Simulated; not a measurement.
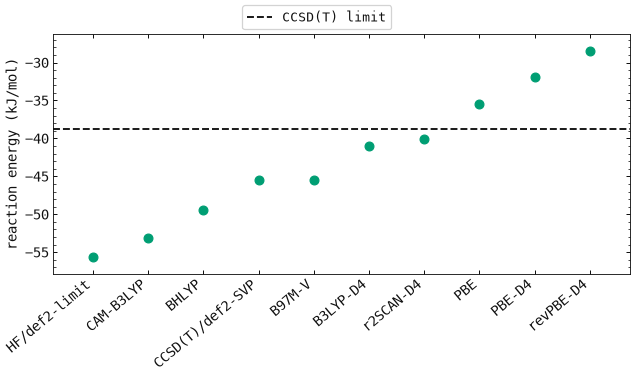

Electronic reaction energy of CH₃ClOSi (CO[Si]Cl) [singlet] + HF (F) → CH₃FOSi (CO[Si]F) [singlet] + HCl (Cl) (SMILES in brackets) at several levels (functionals in def2-TZVPP unless a basis is named), isolated molecules at PBE0-D4 triple-zeta geometries, minima by their frequencies, no zero-point or thermal terms. The line is frozen-core CCSD(T) at the basis limit (MP2 extrapolated from triple and quadruple zeta, plus CCSD(T) less MP2 in a smaller set). No dispersion term is added to CAM-B3LYP, BHLYP and PBE. The distance of CCSD(T)/def2-SVP to the limit includes basis error. The limit lies 4.3 kJ/mol from CCSD(T)/def2-TZVPP, so the line itself is uncertain by a part of that.

What do zero-point energy and temperature add?

Zero-point change −4.4 kJ/mol; at 298.15 K and 1 bar the CCSD(T) limit plus thermal terms gives an enthalpy of reaction of −44.0 and a free energy of −43.8 kJ/mol (harmonic PBE0-D4 modes, ideal gas).

Give the values.

```
           level  kJ/mol  less CCSD(T) limit
   HF/def2-limit   −55.7               −16.8
       CAM-B3LYP   −53.2               −14.3
           BHLYP   −49.5               −10.6
CCSD(T)/def2-SVP   −45.5                −6.7
          B97M-V   −45.4                −6.6
        B3LYP-D4   −41.0                −2.2
       r2SCAN-D4   −40.1                −1.3
             PBE   −35.4                 3.4
          PBE-D4   −31.9                 6.9
       revPBE-D4   −28.5                10.3
   CCSD(T) limit   −38.8                 0.0
```

Known limits of this run: one conformer of each flexible molecule.
